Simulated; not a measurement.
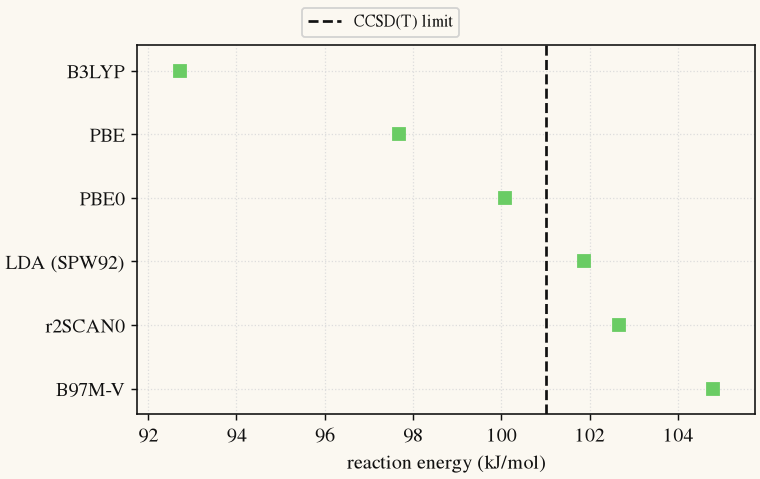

Electronic reaction energy of C₂H₈B₂O (BCB(C)O) + GeNH₃O ([NH2][Ge][OH]) [singlet] → CH₅GeNO (C[O][Ge][NH2]) [singlet] + CH₆B₂O (BCBO) (SMILES in brackets) at several levels (functionals in def2-TZVPP unless a basis is named), isolated molecules at PBE0-D4 triple-zeta geometries, minima by their frequencies, no zero-point or thermal terms. The line is frozen-core CCSD(T) at the basis limit (MP2 extrapolated from triple and quadruple zeta, plus CCSD(T) less MP2 in a smaller set). No dispersion term is added to B3LYP, PBE, PBE0 and r2SCAN0.

**What do zero-point energy and temperature add?**

Zero-point change 0.8 kJ/mol; at 298.15 K and 1 bar the CCSD(T) limit plus thermal terms gives an enthalpy of reaction of 101.5 and a free energy of 103.2 kJ/mol (harmonic PBE0-D4 modes, ideal gas).

**Give the values.**

| level | kJ/mol | less CCSD(T) limit |
| --- | --- | --- |
| B3LYP | 92.7 | −8.3 |
| PBE | 97.7 | −3.3 |
| PBE0 | 100.1 | −0.9 |
| LDA (SPW92) | 101.9 | 0.8 |
| r2SCAN0 | 102.7 | 1.6 |
| B97M-V | 104.8 | 3.8 |
| CCSD(T) limit | 101.0 | 0.0 |

Known limits of this run: no scalar relativity up to krypton; outer-core shells are correlated without core-valence functions, which makes the correlated values less sure; one conformer of each flexible molecule.
